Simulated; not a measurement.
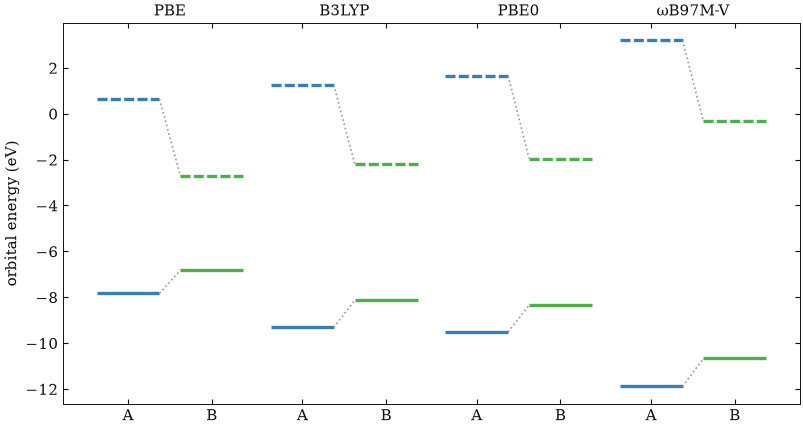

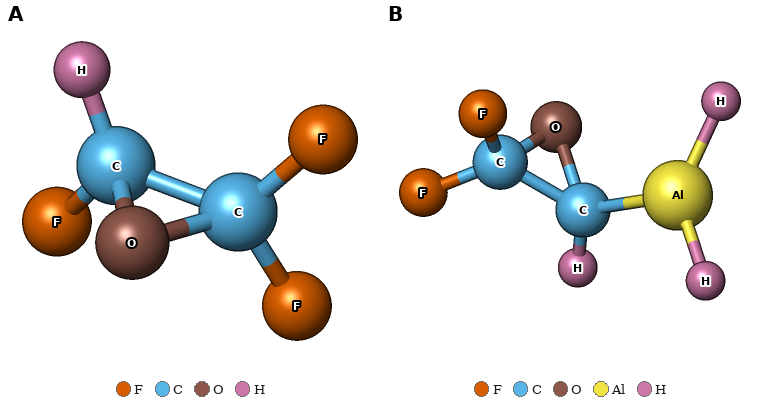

One change: A, C₂HF₃O (SMILES F[C@H]1OC1(F)F), becomes B, C₂H₃AlF₂O (SMILES FC1(F)O[C@H]1[AlH2]). F on C is replaced by AlH₂. HOMO (solid) and LUMO (dashed) computed in def2-TZVPP at PBE0-D4/def2-TZVP geometries, both minima by their frequencies, gas phase. Empty levels above zero depend strongly on the basis.

What does the change do to HOMO and LUMO?

PBE: the HOMO rises by 1.01 eV, the LUMO falls by 3.36 eV, and the separation goes from 8.47 to 4.10 eV. B3LYP: the HOMO rises by 1.18 eV, the LUMO falls by 3.45 eV, and the separation goes from 10.56 to 5.94 eV. PBE0: the HOMO rises by 1.16 eV, the LUMO falls by 3.60 eV, and the separation goes from 11.16 to 6.40 eV. ωB97M-V: the HOMO rises by 1.22 eV, the LUMO falls by 3.54 eV, and the separation goes from 15.09 to 10.34 eV.

Do the functionals agree on the effect?

They agree on the direction for both levels; the HOMO shift lies between 1.01 and 1.22 eV and the LUMO shift between −3.60 and −3.36 eV, while the separations themselves differ by up to 6.6 eV between functionals.
